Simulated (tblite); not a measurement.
Geometry relaxation, with input and output: C$_{6}$H$_{12}$O$_{2}$Si (part 1 of 2)

- system: C$_{6}$H$_{12}$O$_{2}$Si
- method: GFN2-xTB geometry optimisation, gas phase (tblite 0.8.0)

It belongs to a series of runs on one base structure; here: H on C replaced by C2H5.

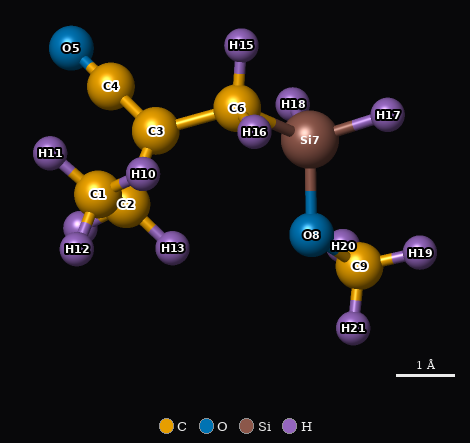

Fig. 1: The starting structure (ball-and-stick view, seen at a tilt; atoms are numbered from 1 in the order of the input).

Input file
```
{"job": {"kind": "relax", "xc": "GFN2-xTB", "basis": "xTB"}, "charge": 0, "multiplicity": 1}
C     -3.029100     0.124200     0.536400
C     -1.733500    -0.533800     0.126400
C     -0.993000     0.234900    -0.934000
C     -1.151800    -0.040500    -2.210900
O     -1.280700    -0.301400    -3.335100
C     -0.116500     1.376600    -0.483300
Si     1.694200     0.926200    -0.220800
O      1.893400    -0.271300     0.929800
C      3.198500    -0.786200     1.152000
H     -2.872900     1.129200     0.946400
H     -3.719700     0.212400    -0.319200
H     -3.544300    -0.469100     1.309700
H     -1.094600    -0.645700     1.030100
H     -1.934800    -1.556900    -0.218900
H     -0.158900     2.198100    -1.215300
H     -0.506500     1.800500     0.464300
H      2.449500     2.121900     0.234000
H      2.291600     0.451400    -1.490500
H      3.868400     0.006100     1.513600
H      3.604700    -1.249100     0.252800
H      3.127200    -1.544700     1.932200
```

The first line tells a small driver script what to run in tblite; the rest is the geometry in Å.

Run on 1 CPU thread, shared host.

Run as:
```bash
OMP_NUM_THREADS=1 python <driver script> task.json out
```

Output
```
step      E/eV     max force
  0    -784.44503    2.316
  1    -784.44459    4.721
  2    -784.53392    0.471
  3    -784.54481    0.326
  4    -784.55490    0.199
  5    -784.56215    0.177
  6    -784.56597    0.172
  7    -784.56978    0.123
  8    -784.57224    0.120
  9    -784.57429    0.107
 10    -784.57612    0.116
 11    -784.57823    0.122
 12    -784.58073    0.144
 13    -784.58374    0.159
 14    -784.58714    0.147
 15    -784.59088    0.169
 16    -784.59492    0.202
 17    -784.59915    0.202
 18    -784.60303    0.163
 19    -784.60596    0.122
 20    -784.60800    0.109
 21    -784.60958    0.100
 22    -784.61091    0.103
 23    -784.61212    0.084
 24    -784.61318    0.070
 25    -784.61404    0.069
 26    -784.61474    0.070
 27    -784.61543    0.058
 28    -784.61623    0.070
 29    -784.61713    0.079
 30    -784.61806    0.073
 31    -784.61891    0.059
 32    -784.61963    0.059
 33    -784.62024    0.052
 34    -784.62076    0.052
 35    -784.62124    0.040
 36    -784.62169    0.045
 37    -784.62211    0.042
 38    -784.62248    0.047
 39    -784.62279    0.043
 40    -784.62306    0.042
 41    -784.62332    0.040
 42    -784.62360    0.036
 43    -784.62389    0.040
 44    -784.62420    0.039
 45    -784.62455    0.041
 46    -784.62496    0.044
 47    -784.62545    0.045
 48    -784.62601    0.054
 49    -784.62660    0.068
 50    -784.62722    0.070
 51    -784.62780    0.053
 52    -784.62823    0.046
 53    -784.62847    0.027
 54    -784.62864    0.030
 55    -784.62885    0.035
 56    -784.62913    0.039
 57    -784.62941    0.037
 58    -784.62964    0.033
 59    -784.62984    0.037
 60    -784.63009    0.035
 61    -784.63039    0.042
 62    -784.63070    0.038
 63    -784.63094    0.034
 64    -784.63115    0.038
 65    -784.63139    0.039
 66    -784.63167    0.042
 67    -784.63192    0.033
 68    -784.63216    0.030
 69    -784.63243    0.035
 70    -784.63283    0.053
 71    -784.63334    0.066
 72    -784.63381    0.060
 73    -784.63418    0.040
 74    -784.63454    0.042
 75    -784.63500    0.054
 76    -784.63556    0.050
 77    -784.63604    0.037
 78    -784.63632    0.031
 79    -784.63652    0.031
 80    -784.63670    0.037
 81    -784.63689    0.039
 82    -784.63710    0.034
 83    -784.63736    0.038
 84    -784.63776    0.046
 85    -784.63824    0.054
 86    -784.63871    0.044
 87    -784.63915    0.043
 88    -784.63962    0.052
 89    -784.64018    0.061
 90    -784.64081    0.058
 91    -784.64137    0.047
 92    -784.64180    0.047
 93    -784.64213    0.038
 94    -784.64238    0.027
 95    -784.64256    0.021
 96    -784.64263    0.021
 97    -784.64268    0.019
 98    -784.64274    0.017
 99    -784.64281    0.016
100    -784.64287    0.016
101    -784.64293    0.016
102    -784.64299    0.018
103    -784.64308    0.022
104    -784.64322    0.029
105    -784.64336    0.056
106    -784.64343    0.140
107    -784.64357    0.019
108    -784.64365    0.033
109    -784.64373    0.036
110    -784.64379    0.018
111    -784.64383    0.015
112    -784.64387    0.018
113    -784.64389    0.017
114    -784.64392    0.012
115    -784.64395    0.009
```

Trajectory as extended XYZ (Å, eV, eV/Å), 23 of the 116 frames kept, from step=0 to step=115
```
21
Properties=species:S:1:pos:R:3:forces:R:3 step=0 energy=-784.44503
C    -3.0291    0.1242    0.5364   -0.9840   0.2690   0.1390
C    -1.7335   -0.5338    0.1264    0.4960  -0.7590   0.5280
C    -0.9930    0.2349   -0.9340   -0.0920  -0.0660  -1.1010
C    -1.1518   -0.0405   -2.2109    0.2920   0.4540   2.2520
O    -1.2807   -0.3014   -3.3351   -0.1110  -0.1970  -0.8940
C    -0.1165    1.3766   -0.4833   -0.3850   0.5640   0.3540
Si    1.6942    0.9262   -0.2208    0.8380  -0.6360   0.4090
O     1.8934   -0.2713    0.9298    0.4180   0.6190  -0.8360
C     3.1985   -0.7862    1.1520   -0.4710   0.1580   0.3770
H    -2.8729    1.1292    0.9464    0.0480  -0.2390  -0.1520
H    -3.7197    0.2124   -0.3192    0.3110  -0.0130   0.2960
H    -3.5443   -0.4691    1.3097    0.2520   0.1820  -0.2760
H    -1.0946   -0.6457    1.0301   -0.1150   0.2070  -0.5440
H    -1.9348   -1.5569   -0.2189   -0.0550   0.1690  -0.0680
H    -0.1589    2.1981   -1.2153    0.1110  -0.2950   0.2070
H    -0.5065    1.8005    0.4643   -0.0330  -0.2970  -0.5100
H     2.4495    2.1219    0.2340   -0.1680  -0.1820  -0.0800
H     2.2916    0.4514   -1.4905   -0.1290   0.0760   0.1810
H     3.8684    0.0061    1.5136   -0.1140  -0.1470  -0.2450
H     3.6047   -1.2491    0.2528   -0.0070   0.1540  -0.0310
H     3.1272   -1.5447    1.9322   -0.1020  -0.0210  -0.0060
21
Properties=species:S:1:pos:R:3:forces:R:3 step=5 energy=-784.56215
C    -3.0420    0.1243    0.5391   -0.1120   0.0230   0.0070
C    -1.7338   -0.5475    0.1338    0.1240  -0.1090   0.0640
C    -0.9959    0.2415   -0.9261    0.0360   0.0020   0.0250
C    -1.1444   -0.0377   -2.1818    0.0170  -0.0180  -0.0450
O    -1.2801   -0.2970   -3.3177    0.0080   0.0280   0.1250
C    -0.1106    1.3765   -0.4700   -0.0960   0.0450   0.0930
Si    1.7199    0.9197   -0.2235   -0.0120   0.0170  -0.0400
O     1.9167   -0.2494    0.8925   -0.1270   0.0020  -0.0110
C     3.1823   -0.7847    1.1616    0.0120   0.0090   0.0340
H    -2.8679    1.1213    0.9377    0.0410  -0.0010  -0.0170
H    -3.7105    0.2130   -0.3153    0.0240  -0.0130   0.0010
H    -3.5402   -0.4657    1.3054   -0.0100   0.0010   0.0090
H    -1.0832   -0.6316    1.0092    0.0140   0.0080  -0.0790
H    -1.9419   -1.5577   -0.2280   -0.0150   0.0450  -0.0170
H    -0.1440    2.1834   -1.2054    0.1060  -0.0850   0.0460
H    -0.5265    1.7872    0.4502   -0.0300  -0.0450  -0.0100
H     2.4400    2.1127    0.2283    0.0460   0.1170  -0.0050
H     2.2850    0.4552   -1.4865    0.0340  -0.0080  -0.1650
H     3.8624   -0.0014    1.4979    0.0420   0.0250   0.0430
H     3.6006   -1.2327    0.2618    0.0600  -0.0720  -0.0670
H     3.1055   -1.5467    1.9364   -0.1610   0.0290   0.0080
21
Properties=species:S:1:pos:R:3:forces:R:3 step=10 energy=-784.57612
C    -3.0426    0.1211    0.5409    0.0300  -0.0020   0.0000
C    -1.7307   -0.5542    0.1383    0.0160  -0.0090   0.0040
C    -0.9910    0.2395   -0.9144    0.0120   0.0030  -0.0250
C    -1.1368   -0.0372   -2.1696   -0.0070   0.0010  -0.0020
O    -1.2800   -0.2943   -3.3037    0.0090  -0.0120  -0.0310
C    -0.1117    1.3727   -0.4518    0.0600  -0.0020   0.0030
Si    1.7274    0.9276   -0.2382    0.0290   0.0400  -0.0260
O     1.9104   -0.2442    0.8770    0.0640   0.0490  -0.0830
C     3.1743   -0.7826    1.1595   -0.0310  -0.0140   0.0130
H    -2.8585    1.1192    0.9320   -0.0050  -0.0020   0.0070
H    -3.7056    0.2091   -0.3181    0.0250  -0.0180   0.0200
H    -3.5448   -0.4644    1.3086    0.0080   0.0210  -0.0080
H    -1.0685   -0.6332    1.0021   -0.0370  -0.0670   0.0370
H    -1.9459   -1.5568   -0.2349    0.0190  -0.0200   0.0210
H    -0.1190    2.1685   -1.1961   -0.0460   0.0340   0.0230
H    -0.5440    1.7815    0.4598    0.0540   0.0120   0.0090
H     2.4449    2.1314    0.2192   -0.0150  -0.0390  -0.0750
H     2.2855    0.4610   -1.5171   -0.0490   0.0750   0.0420
H     3.8616   -0.0040    1.5041   -0.0740  -0.0490   0.0110
H     3.6058   -1.2406    0.2649   -0.0360  -0.0100   0.0680
H     3.0602   -1.5373    1.9371   -0.0250   0.0090  -0.0090
21
Properties=species:S:1:pos:R:3:forces:R:3 step=16 energy=-784.59492
C    -3.0214    0.1144    0.5451    0.0130  -0.0170  -0.0020
C    -1.7115   -0.5732    0.1472   -0.0920   0.0290   0.0110
C    -0.9671    0.2308   -0.9006   -0.0250  -0.0460   0.0640
C    -1.1259   -0.0358   -2.1577    0.0230  -0.0150   0.0590
O    -1.2716   -0.2963   -3.2913    0.0090   0.0120   0.0160
C    -0.0994    1.3730   -0.4339   -0.0350   0.0390  -0.0770
Si    1.7444    0.9689   -0.2841    0.0460  -0.0670   0.0200
O     1.9146   -0.2137    0.8079   -0.0320  -0.0840   0.0950
C     3.1365   -0.7915    1.1660   -0.0270  -0.0020  -0.0020
H    -2.8411    1.1170    0.9278    0.0410  -0.0180  -0.0250
H    -3.6794    0.1905   -0.3166   -0.0070   0.0310  -0.0400
H    -3.5410   -0.4523    1.3147    0.0630  -0.0460   0.0220
H    -1.0697   -0.6875    1.0210    0.0680   0.0650   0.0020
H    -1.9362   -1.5709   -0.2331   -0.0040  -0.0080  -0.0510
H    -0.1227    2.1781   -1.1638   -0.1500   0.1010  -0.0890
H    -0.5168    1.7741    0.4857    0.0030  -0.0370   0.0730
H     2.4640    2.1682    0.1488    0.0650   0.0890   0.0130
H     2.2620    0.5274   -1.5753    0.0540  -0.0020  -0.1410
H     3.8233   -0.0295    1.5397    0.0200  -0.0210   0.0180
H     3.5987   -1.2808    0.3051   -0.0160   0.0010   0.0350
H     2.9512   -1.5283    1.9471   -0.0150  -0.0060  -0.0010
21
Properties=species:S:1:pos:R:3:forces:R:3 step=21 energy=-784.60958
C    -3.0078    0.1067    0.5469    0.0050  -0.0020   0.0040
C    -1.7033   -0.5872    0.1567    0.0750   0.0150  -0.0230
C    -0.9526    0.2232   -0.8805    0.0190   0.0420  -0.0300
C    -1.1139   -0.0420   -2.1370    0.0180  -0.0040  -0.0250
O    -1.2599   -0.2933   -3.2726    0.0130  -0.0110   0.0070
C    -0.0947    1.3868   -0.4363   -0.0160  -0.0120   0.0260
Si    1.7638    0.9912   -0.3218   -0.0620   0.0330  -0.0520
O     1.9084   -0.2002    0.7707   -0.0030   0.0660  -0.0370
C     3.1024   -0.8016    1.1784   -0.0150   0.0110  -0.0010
H    -2.8173    1.1109    0.9190    0.0150  -0.0050   0.0100
H    -3.6605    0.1848   -0.3205   -0.0150  -0.0070   0.0380
H    -3.5208   -0.4556    1.3239   -0.0090  -0.0100  -0.0080
H    -1.0609   -0.7092    1.0311    0.0030   0.0390  -0.0200
H    -1.9292   -1.5799   -0.2415    0.0190   0.0420   0.0160
H    -0.1771    2.2058   -1.1542   -0.0540  -0.0620   0.0570
H    -0.4862    1.7542    0.5115    0.0170  -0.0140  -0.0160
H     2.4906    2.2025    0.0959   -0.0050  -0.0810   0.0130
H     2.2562    0.5800   -1.6412    0.0280  -0.0240   0.0340
H     3.7965   -0.0558    1.5707    0.0000   0.0030   0.0310
H     3.5864   -1.3104    0.3430   -0.0140  -0.0230  -0.0260
H     2.8710   -1.5279    1.9575   -0.0190   0.0040   0.0040
21
Properties=species:S:1:pos:R:3:forces:R:3 step=26 energy=-784.61474
C    -2.9976    0.1030    0.5496   -0.0020   0.0100   0.0100
C    -1.6907   -0.5857    0.1565   -0.0280  -0.0120   0.0100
C    -0.9449    0.2249   -0.8793   -0.0190  -0.0130  -0.0200
C    -1.1017   -0.0442   -2.1350   -0.0050  -0.0030  -0.0230
O    -1.2512   -0.2980   -3.2692    0.0180  -0.0240  -0.0360
C    -0.0977    1.3900   -0.4321    0.0170   0.0100  -0.0030
Si    1.7621    1.0038   -0.3493    0.0480  -0.0130   0.0130
O     1.9073   -0.1812    0.7490   -0.0070  -0.0180   0.0070
C     3.0836   -0.8016    1.1804   -0.0110   0.0000   0.0000
H    -2.8032    1.1066    0.9196   -0.0170   0.0110   0.0310
H    -3.6568    0.1804   -0.3125    0.0070   0.0010   0.0000
H    -3.5112   -0.4607    1.3254    0.0250  -0.0020   0.0120
H    -1.0499   -0.7046    1.0313    0.0240   0.0170  -0.0060
H    -1.9179   -1.5752   -0.2428    0.0260  -0.0410   0.0080
H    -0.2167    2.2093   -1.1391    0.0220   0.0660   0.0030
H    -0.4718    1.7417    0.5268   -0.0170  -0.0180   0.0260
H     2.5028    2.1982    0.0791    0.0030   0.0090   0.0050
H     2.2633    0.5927   -1.6642   -0.0050  -0.0280   0.0070
H     3.7825   -0.0684    1.5909   -0.0170  -0.0020  -0.0300
H     3.5732   -1.3259    0.3559   -0.0210   0.0320   0.0060
H     2.8274   -1.5222    1.9585   -0.0420   0.0160  -0.0200
21
Properties=species:S:1:pos:R:3:forces:R:3 step=31 energy=-784.61891
C    -2.9889    0.1022    0.5563    0.0160  -0.0320  -0.0010
C    -1.6824   -0.5852    0.1545    0.0350   0.0370  -0.0180
C    -0.9439    0.2272   -0.8894    0.0140   0.0300   0.0010
C    -1.0931   -0.0478   -2.1455    0.0070  -0.0120   0.0130
O    -1.2340   -0.3125   -3.2789    0.0150   0.0030   0.0210
C    -0.0986    1.3950   -0.4316   -0.0110  -0.0010  -0.0210
Si    1.7668    1.0113   -0.3668   -0.0460   0.0110   0.0080
O     1.8982   -0.1703    0.7348   -0.0540   0.0030   0.0140
C     3.0616   -0.8000    1.1808   -0.0300   0.0030  -0.0150
H    -2.8001    1.1057    0.9340    0.0080  -0.0390  -0.0210
H    -3.6524    0.1783   -0.3027    0.0050   0.0120   0.0130
H    -3.4947   -0.4667    1.3331    0.0060  -0.0140   0.0130
H    -1.0317   -0.6895    1.0246    0.0060   0.0020  -0.0120
H    -1.8973   -1.5836   -0.2354   -0.0130   0.0520   0.0250
H    -0.2341    2.2330   -1.1162    0.0310  -0.0100   0.0220
H    -0.4660    1.7200    0.5419    0.0160  -0.0320  -0.0390
H     2.5152    2.1965    0.0715    0.0030   0.0270  -0.0190
H     2.2694    0.5846   -1.6760   -0.0150  -0.0010   0.0020
H     3.7660   -0.0749    1.5952   -0.0270   0.0050   0.0100
H     3.5548   -1.3267    0.3616   -0.0030  -0.0250  -0.0080
H     2.7762   -1.5137    1.9536    0.0350  -0.0190   0.0120
21
Properties=species:S:1:pos:R:3:forces:R:3 step=37 energy=-784.62211
C    -2.9792    0.0962    0.5630    0.0030   0.0160   0.0070
C    -1.6698   -0.5758    0.1529    0.0310  -0.0200  -0.0150
C    -0.9424    0.2348   -0.8985    0.0150   0.0330  -0.0090
C    -1.0802   -0.0524   -2.1525   -0.0040  -0.0170   0.0010
O    -1.2159   -0.3254   -3.2844    0.0100   0.0030   0.0000
C    -0.0995    1.4001   -0.4371    0.0230   0.0230   0.0260
Si    1.7634    1.0166   -0.3742   -0.0010  -0.0110   0.0050
O     1.8753   -0.1642    0.7322    0.0100  -0.0100   0.0020
C     3.0360   -0.8002    1.1785   -0.0080  -0.0090   0.0180
H    -2.7936    1.0975    0.9424    0.0010   0.0320   0.0250
H    -3.6482    0.1769   -0.2909    0.0010  -0.0200   0.0000
H    -3.4757   -0.4801    1.3404    0.0050  -0.0100   0.0030
H    -1.0104   -0.6730    1.0172    0.0000   0.0040   0.0010
H    -1.8838   -1.5756   -0.2272    0.0040  -0.0280  -0.0240
H    -0.2380    2.2547   -1.0991   -0.0060  -0.0260  -0.0110
H    -0.4588    1.6970    0.5466   -0.0090   0.0370   0.0030
H     2.5213    2.2008    0.0572   -0.0190  -0.0120  -0.0200
H     2.2663    0.5773   -1.6792   -0.0130   0.0060   0.0050
H     3.7391   -0.0768    1.5979   -0.0090   0.0020  -0.0100
H     3.5321   -1.3308    0.3624   -0.0280   0.0160  -0.0050
H     2.7530   -1.5148    1.9519   -0.0060  -0.0090   0.0000
21
Properties=species:S:1:pos:R:3:forces:R:3 step=42 energy=-784.62360
C    -2.9687    0.0948    0.5683    0.0010  -0.0150  -0.0020
C    -1.6585   -0.5746    0.1501   -0.0230   0.0040   0.0180
C    -0.9365    0.2420   -0.9005   -0.0130  -0.0250   0.0130
C    -1.0692   -0.0551   -2.1528    0.0130   0.0280  -0.0010
O    -1.2039   -0.3317   -3.2840    0.0050  -0.0080   0.0040
C    -0.0978    1.4072   -0.4330   -0.0150  -0.0040  -0.0130
Si    1.7615    1.0176   -0.3791    0.0030   0.0010  -0.0030
O     1.8634   -0.1624    0.7287   -0.0180   0.0120   0.0090
C     3.0181   -0.8033    1.1813   -0.0040   0.0040  -0.0100
H    -2.7879    1.0975    0.9511   -0.0010  -0.0310  -0.0090
H    -3.6419    0.1694   -0.2832    0.0080   0.0130   0.0020
H    -3.4612   -0.4882    1.3440    0.0210   0.0080   0.0100
H    -0.9977   -0.6689    1.0136    0.0100  -0.0200  -0.0070
H    -1.8734   -1.5750   -0.2315    0.0190   0.0160  -0.0030
H    -0.2406    2.2598   -1.0944    0.0020   0.0230  -0.0190
H    -0.4562    1.6998    0.5520   -0.0120   0.0340  -0.0050
H     2.5208    2.2049    0.0378    0.0020  -0.0120   0.0080
H     2.2583    0.5802   -1.6867   -0.0100  -0.0130   0.0060
H     3.7200   -0.0793    1.6011    0.0110  -0.0190   0.0040
H     3.5113   -1.3332    0.3638    0.0100  -0.0040   0.0020
H     2.7313   -1.5186    1.9529   -0.0100   0.0070  -0.0040
21
Properties=species:S:1:pos:R:3:forces:R:3 step=47 energy=-784.62545
C    -2.9583    0.0876    0.5749    0.0080   0.0000   0.0150
C    -1.6479   -0.5716    0.1481    0.0360  -0.0080  -0.0180
C    -0.9351    0.2512   -0.9023    0.0050   0.0440  -0.0090
C    -1.0552   -0.0497   -2.1549   -0.0230  -0.0280   0.0110
O    -1.1843   -0.3414   -3.2832    0.0120   0.0190   0.0020
C    -0.1032    1.4208   -0.4346   -0.0070   0.0380  -0.0160
Si    1.7515    1.0139   -0.3774   -0.0240   0.0210   0.0070
O     1.8417   -0.1590    0.7394    0.0360   0.0100  -0.0070
C     2.9987   -0.8050    1.1805    0.0070  -0.0060   0.0070
H    -2.7834    1.0883    0.9618    0.0320   0.0240   0.0010
H    -3.6353    0.1666   -0.2727   -0.0110  -0.0250   0.0150
H    -3.4363   -0.4989    1.3556   -0.0350  -0.0240  -0.0020
H    -0.9784   -0.6675    1.0043   -0.0020  -0.0070   0.0190
H    -1.8534   -1.5704   -0.2396   -0.0210  -0.0210  -0.0020
H    -0.2389    2.2703   -1.1027    0.0040  -0.0020  -0.0150
H    -0.4650    1.7262    0.5464   -0.0080  -0.0100  -0.0340
H     2.5180    2.1976    0.0289    0.0310   0.0140   0.0220
H     2.2443    0.5642   -1.6819   -0.0090  -0.0210   0.0020
H     3.7074   -0.0874    1.5998   -0.0060   0.0050   0.0080
H     3.4892   -1.3305    0.3585   -0.0160  -0.0120  -0.0040
H     2.7150   -1.5226    1.9506   -0.0100  -0.0080  -0.0030
21
Properties=species:S:1:pos:R:3:forces:R:3 step=52 energy=-784.62823
C    -2.9362    0.0738    0.5907   -0.0010  -0.0010   0.0020
C    -1.6240   -0.5724    0.1459   -0.0280   0.0050   0.0130
C    -0.9322    0.2717   -0.9029   -0.0090  -0.0370  -0.0040
C    -1.0378   -0.0480   -2.1520    0.0130   0.0070  -0.0140
O    -1.1506   -0.3488   -3.2793   -0.0180   0.0080  -0.0170
C    -0.1116    1.4520   -0.4439    0.0190  -0.0290  -0.0050
Si    1.7385    1.0242   -0.3813    0.0440   0.0110   0.0060
O     1.8218   -0.1426    0.7425   -0.0190   0.0070   0.0040
C     2.9665   -0.8106    1.1821   -0.0040   0.0050   0.0010
H    -2.7600    1.0763    0.9755   -0.0040  -0.0230   0.0180
H    -3.6240    0.1505   -0.2492    0.0100  -0.0140   0.0100
H    -3.4076   -0.5204    1.3711    0.0150   0.0130  -0.0030
H    -0.9491   -0.6763    0.9980   -0.0020   0.0150  -0.0210
H    -1.8281   -1.5686   -0.2527    0.0020   0.0180   0.0060
H    -0.2418    2.2934   -1.1223   -0.0080  -0.0060  -0.0160
H    -0.4792    1.7638    0.5316   -0.0100   0.0120  -0.0040
H     2.5307    2.1954    0.0150    0.0120   0.0070   0.0040
H     2.2152    0.5428   -1.6821   -0.0120   0.0120   0.0150
H     3.6828   -0.1053    1.6089    0.0120  -0.0070   0.0050
H     3.4496   -1.3390    0.3574   -0.0070  -0.0030   0.0040
H     2.6683   -1.5288    1.9464   -0.0060  -0.0020  -0.0050
```

Cost: the GFN2-xTB geometry optimisation behind this (21 atoms in its input) took 1.6 s (wall time) on one thread of Arm Neoverse N1, with a peak memory of 0.18 GiB. The machine was shared with other jobs, which can slow a run.
